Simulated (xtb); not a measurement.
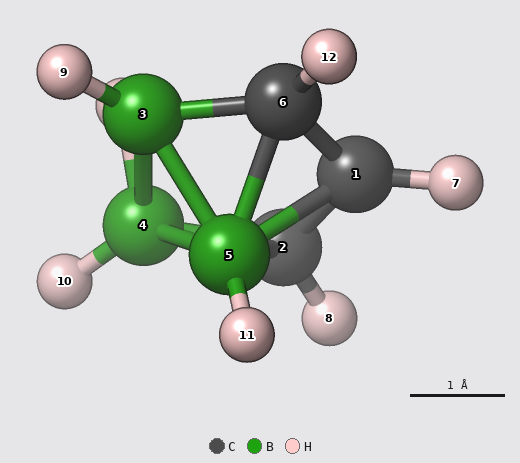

The structure as given in the input (ball-and-stick view, seen at a tilt; atoms are numbered from 1 in the order of the input). Bond lengths as drawn: B–B 1.77 to 1.81 Å, B–C 1.53 to 1.78 Å, B–H 1.16 to 1.31 Å, C–C 1.41 Å and C–H 1.08 Å.

## Geometry relaxation, with input and output: C₃H₇B₃ (part 1 of 4)

System: C₃H₇B₃ (nido-2,3,4-C3B3H7).
Method: GFN1-xTB (xtb 6.7.1).

The geometry comes from this level: GFN2-xTB.

**What the program printed**
```
* xtb version 6.7.1
   ID    Z sym.   atoms
    1    6 C      1, 2, 6
    2    5 B      3-5
    3    1 H      7-13

           -------------------------------------------------
          |                Calculation Setup                |
           -------------------------------------------------

          program call               : xtb start.xyz --gfn 1 -I xtb.inp --ohess vtight
          coordinate file            : start.xyz
          omp threads                :                     1

           -------------------------------------------------
          |                 G F N 1 - x T B                 |
           -------------------------------------------------

      * Hamiltonian:
        H0-scaling (s, p, d)           1.850000    2.250000    2.000000
        zeta-weighting                 0.000000
      * Dispersion:
        s8                             2.400000
        a1                             0.630000
        a2                             5.000000
        s9                             0.000000
      * Repulsion:
        kExp                           1.500000
        rExp                           1.000000
      * Coulomb:
        alpha                          2.000000
        third order                    atomic
        anisotropic                    false
      * Halogen bond correction:
        rad-scale                      1.300000
        damping                        0.440000

          ...................................................
          :                      SETUP                      :
          :.................................................:
          :  # basis functions                  38          :
          :  # atomic orbitals                  38          :
          :  # shells                           26          :
          :  # electrons                        28          :
          :  # halogen bonds                     0          :
          :  max. iterations                   250          :
          :  Hamiltonian                  GFN1-xTB          :
          :  restarted?                      false          :
          :  GBSA solvation                  false          :
          :  PC potential                    false          :
          :  electronic temp.          300.0000000     K    :
          :  accuracy                    1.0000000          :
          :  -> integral cutoff          0.2500000E+02      :
          :  -> integral neglect         0.1000000E-07      :
          :  -> SCF convergence          0.1000000E-05 Eh   :
          :  -> wf. convergence          0.2000000E-04 e    :
          :  Broyden damping             0.4000000          :
          :  net charge                          0          :
          :  unpaired electrons                  0          :
          ...................................................

 iter      E             dE          RMSdq      gap      omega  full diag
   1    -14.4445013 -0.144445E+02  0.999E+00    5.50       0.0  T
   2    -14.4723953 -0.278940E-01  0.592E+00    5.37       1.0  T
   3    -14.4722298  0.165458E-03  0.826E-01    5.69       1.0  T
   4    -14.4763287 -0.409890E-02  0.187E-01    5.44       1.0  T
   5    -14.4765671 -0.238385E-03  0.471E-02    5.49       1.0  T
   6    -14.4765830 -0.159574E-04  0.142E-02    5.50       2.0  T
   7    -14.4765844 -0.135847E-05  0.323E-03    5.50       8.6  T
   8    -14.4765845 -0.726558E-07  0.161E-04    5.50     172.2  T
   9    -14.4765845 -0.749498E-10  0.805E-05    5.50     344.6  T

   *** convergence criteria satisfied after 9 iterations ***

         #    Occupation            Energy/Eh            Energy/eV
      -------------------------------------------------------------
         1        2.0000           -0.6672481             -18.1567
       ...           ...                  ...                  ...
         8        2.0000           -0.4950236             -13.4703
         9        2.0000           -0.4737172             -12.8905
        10        2.0000           -0.4662039             -12.6861
        11        2.0000           -0.4620935             -12.5742
        12        2.0000           -0.4567329             -12.4283
        13        2.0000           -0.4233279             -11.5193
        14        2.0000           -0.4185169             -11.3884 (HOMO)
        15                         -0.2163812              -5.8880 (LUMO)
        16                         -0.1770240              -4.8171
        17                         -0.1065049              -2.8981
        18                         -0.0948154              -2.5801
        19                         -0.0821329              -2.2349
       ...                                ...                  ...
        38                          0.6758747              18.3915
      -------------------------------------------------------------
                  HL-Gap            0.2021357 Eh            5.5004 eV
             Fermi-level           -0.3174491 Eh           -8.6382 eV

 SCC (total)                   0 d,  0 h,  0 min,  0.014 sec
 SCC setup                      ...        0 min,  0.000 sec (  1.133%)
 Dispersion                     ...        0 min,  0.000 sec (  0.556%)
 classical contributions        ...        0 min,  0.000 sec (  0.251%)
 integral evaluation            ...        0 min,  0.004 sec ( 29.342%)
 iterations                     ...        0 min,  0.004 sec ( 28.560%)
 molecular gradient             ...        0 min,  0.005 sec ( 38.593%)
 printout                       ...        0 min,  0.000 sec (  1.445%)

         :::::::::::::::::::::::::::::::::::::::::::::::::::::
         ::                     SUMMARY                     ::
         :::::::::::::::::::::::::::::::::::::::::::::::::::::
         :: total energy             -14.247806427257 Eh    ::
         :: gradient norm              0.027248039229 Eh/a0 ::
         :: HOMO-LUMO gap              5.500393049199 eV    ::
         ::.................................................::
         :: SCC energy               -14.476584466333 Eh    ::
         :: -> electrostatic           0.002786323833 Eh    ::
         :: repulsion energy           0.233383664744 Eh    ::
         :: dispersion energy         -0.004605625667 Eh    ::
         :: halogen bond corr.         0.000000000000 Eh    ::
         :: add. restraining           0.000000000000 Eh    ::
         :: total charge              -0.000000000000 e     ::
         :::::::::::::::::::::::::::::::::::::::::::::::::::::

      -----------------------------------------------------------
     |                   =====================                   |
     |                        A N C O P T                        |
     |                   =====================                   |
     |               Approximate Normal Coordinate               |
     |                Rational Function Optimizer                |
      -----------------------------------------------------------
      -----------------------------------------------------------
     |                   =====================                   |
     |                        A N C O P T                        |
     |                   =====================                   |
     |               Approximate Normal Coordinate               |
     |                Rational Function Optimizer                |
      -----------------------------------------------------------

          ...................................................
          :                      SETUP                      :
          :.................................................:
          :   optimization level         verytight          :
          :   max. optcycles                   260          :
          :   ANC micro-cycles                  20          :
          :   degrees of freedom                33          :
          :.................................................:
          :   RF solver                   davidson          :
          :   write xtbopt.log                true          :
          :   linear?                        false          :
          :   energy convergence         0.1000000E-06 Eh   :
          :   grad. convergence          0.2000000E-03 Eh/α :
          :   maxmium RF displ.          1.0000000          :
          :   Hlow (freq-cutoff)         0.1000000E-01      :
          :   Hmax (freq-cutoff)         5.0000000          :
          :   S6 in model hess.         20.0000000          :
          ...................................................

generating ANC from exact Hessian ...
Using Lindh-Hessian (1995)
 Shifting diagonal of input Hessian by    0.0000000000000000
 Lowest  eigenvalues of input Hessian
    0.000000    0.000000    0.000000    0.000000    0.000000    0.000000
    0.015651    0.022535    0.026236    0.028107    0.029347    0.032796
    0.050117    0.052557    0.073820    0.079729    0.087982    0.106350
 Highest eigenvalues
    0.949946    1.107685    1.305494    1.391565    1.638380    1.689383

........................................................................
.............................. CYCLE    1 ..............................
........................................................................

 iter      E             dE          RMSdq      gap      omega  full diag
   1    -14.4765845 -0.144766E+02  0.210E-05    5.50       0.0  T
   2    -14.4765845 -0.268940E-11  0.331E-06    5.50    8375.3  T
   3    -14.4765845 -0.337508E-13  0.120E-06    5.50   23117.5  T
     SCC iter.                  ...        0 min,  0.001 sec
     gradient                   ...        0 min,  0.005 sec
 * total energy  :   -14.2478064 Eh     change       -0.5659295E-10 Eh
   gradient norm :     0.0272480 Eh/α   predicted     0.0000000E+00 (-100.00%)
   displ. norm   :     0.1308352 α      lambda       -0.1826244E-02
   maximum displ.:     0.1032059 α      in ANC's #3, #17, #4, ...

........................................................................
.............................. CYCLE    2 ..............................
........................................................................

 iter      E             dE          RMSdq      gap      omega  full diag
   1    -14.4707576 -0.144708E+02  0.475E-02    5.44       0.0  T
   2    -14.4707607 -0.305140E-05  0.269E-02    5.43       1.0  T
   3    -14.4707608 -0.156999E-06  0.546E-03    5.43       5.1  T
   4    -14.4707609 -0.223319E-07  0.143E-03    5.43      19.4  T
   5    -14.4707609 -0.419831E-08  0.322E-04    5.43      86.2  T
   6    -14.4707609 -0.365016E-09  0.173E-05    5.43    1599.3  T
   7    -14.4707609 -0.200373E-11  0.158E-06    5.43   17547.9  T
     SCC iter.                  ...        0 min,  0.002 sec
     gradient                   ...        0 min,  0.006 sec
 * total energy  :   -14.2490332 Eh     change       -0.1226804E-02 Eh
   gradient norm :     0.0138810 Eh/α   predicted    -0.9287533E-03 ( -24.29%)
   displ. norm   :     0.0556236 α      lambda       -0.5725172E-03
   maximum displ.:     0.0241968 α      in ANC's #24, #17, #8, ...

........................................................................
.............................. CYCLE    3 ..............................
........................................................................

 iter      E             dE          RMSdq      gap      omega  full diag
   1    -14.4674810 -0.144675E+02  0.384E-02    5.41       0.0  T
   2    -14.4674839 -0.293819E-05  0.204E-02    5.41       1.4  T
   3    -14.4674841 -0.180247E-06  0.567E-03    5.41       4.9  T
   4    -14.4674841 -0.413809E-08  0.129E-03    5.41      21.5  T
   5    -14.4674841 -0.318721E-08  0.163E-04    5.41     170.5  T
   6    -14.4674841 -0.162895E-09  0.208E-05    5.41    1334.0  T
     SCC iter.                  ...        0 min,  0.002 sec
     gradient                   ...        0 min,  0.008 sec
 * total energy  :   -14.2493749 Eh     change       -0.3417005E-03 Eh
   gradient norm :     0.0048649 Eh/α   predicted    -0.2871427E-03 ( -15.97%)
   displ. norm   :     0.0288830 α      lambda       -0.9959983E-04
   maximum displ.:     0.0155703 α      in ANC's #2, #19, #3, ...

........................................................................
.............................. CYCLE    4 ..............................
........................................................................

 iter      E             dE          RMSdq      gap      omega  full diag
   1    -14.4675126 -0.144675E+02  0.163E-02    5.43       0.0  T
   2    -14.4675133 -0.654928E-06  0.827E-03    5.43       3.4  T
   3    -14.4675133 -0.427693E-07  0.281E-03    5.43       9.9  T
   4    -14.4675133  0.227894E-09  0.641E-04    5.43      43.3  T
   5    -14.4675133 -0.672406E-09  0.712E-05    5.43     389.4  T
   6    -14.4675133 -0.309424E-10  0.936E-06    5.43    2961.7  T
     SCC iter.                  ...        0 min,  0.002 sec
     gradient                   ...        0 min,  0.006 sec
 * total energy  :   -14.2494473 Eh     change       -0.7240638E-04 Eh
   gradient norm :     0.0027731 Eh/α   predicted    -0.4984124E-04 ( -31.16%)
   displ. norm   :     0.0343631 α      lambda       -0.6918264E-04
   maximum displ.:     0.0155169 α      in ANC's #3, #2, #10, ...

........................................................................
.............................. CYCLE    5 ..............................
........................................................................

 iter      E             dE          RMSdq      gap      omega  full diag
   1    -14.4682162 -0.144682E+02  0.147E-02    5.45       0.0  T
   2    -14.4682169 -0.663510E-06  0.775E-03    5.45       3.6  T
   3    -14.4682169 -0.356806E-07  0.310E-03    5.45       9.0  T
   4    -14.4682169 -0.338201E-10  0.641E-04    5.45      43.3  T
   5    -14.4682169 -0.628827E-09  0.782E-05    5.45     354.5  T
   6    -14.4682169 -0.371774E-10  0.742E-06    5.45    3738.4  T
     SCC iter.                  ...        0 min,  0.002 sec
     gradient                   ...        0 min,  0.005 sec
 * total energy  :   -14.2494900 Eh     change       -0.4268462E-04 Eh
   gradient norm :     0.0018966 Eh/α   predicted    -0.3463342E-04 ( -18.86%)
   displ. norm   :     0.0200790 α      lambda       -0.1369748E-04
   maximum displ.:     0.0087707 α      in ANC's #10, #3, #17, ...

........................................................................
.............................. CYCLE    6 ..............................
........................................................................

 iter      E             dE          RMSdq      gap      omega  full diag
   1    -14.4687426 -0.144687E+02  0.607E-03    5.47       0.0  T
   2    -14.4687427 -0.109383E-06  0.399E-03    5.47       7.0  T
   3    -14.4687427 -0.387552E-08  0.160E-03    5.47      17.3  T
   4    -14.4687427  0.370921E-10  0.210E-04    5.47     132.2  T
   5    -14.4687427 -0.129956E-09  0.320E-05    5.47     867.5  T
   6    -14.4687427 -0.698108E-11  0.210E-06    5.47   13211.8  T
     SCC iter.                  ...        0 min,  0.002 sec
     gradient                   ...        0 min,  0.005 sec
 * total energy  :   -14.2495004 Eh     change       -0.1034831E-04 Eh
   gradient norm :     0.0011200 Eh/α   predicted    -0.6850135E-05 ( -33.80%)
   displ. norm   :     0.0062325 α      lambda       -0.2849318E-05
   maximum displ.:     0.0038424 α      in ANC's #2, #26, #20, ...

........................................................................
.............................. CYCLE    7 ..............................
........................................................................

 iter      E             dE          RMSdq      gap      omega  full diag
   1    -14.4686397 -0.144686E+02  0.337E-03    5.46       0.0  T
   2    -14.4686397 -0.333030E-07  0.134E-03    5.46      20.7  T
   3    -14.4686397 -0.150596E-08  0.497E-04    5.46      55.8  T
   4    -14.4686397 -0.102709E-10  0.110E-04    5.46     252.2  T
   5    -14.4686397 -0.207159E-10  0.158E-05    5.46    1750.7  T
     SCC iter.                  ...        0 min,  0.001 sec
     gradient                   ...        0 min,  0.005 sec
 * total energy  :   -14.2495031 Eh     change       -0.2770777E-05 Eh
   gradient norm :     0.0005066 Eh/α   predicted    -0.1424299E-05 ( -48.60%)
   displ. norm   :     0.0040523 α      lambda       -0.9576562E-06
   maximum displ.:     0.0017143 α      in ANC's #22, #10, #1, ...
```

Run time: the xtb run behind this (13 atoms in its input) took 1.1 s on one thread of Intel Xeon Platinum 8375C (Ice Lake). Command: `xtb start.xyz --gfn 1 -I xtb.inp --ohess vtight > out.txt 2> xtb.err`. The host was shared, so the time is rough.
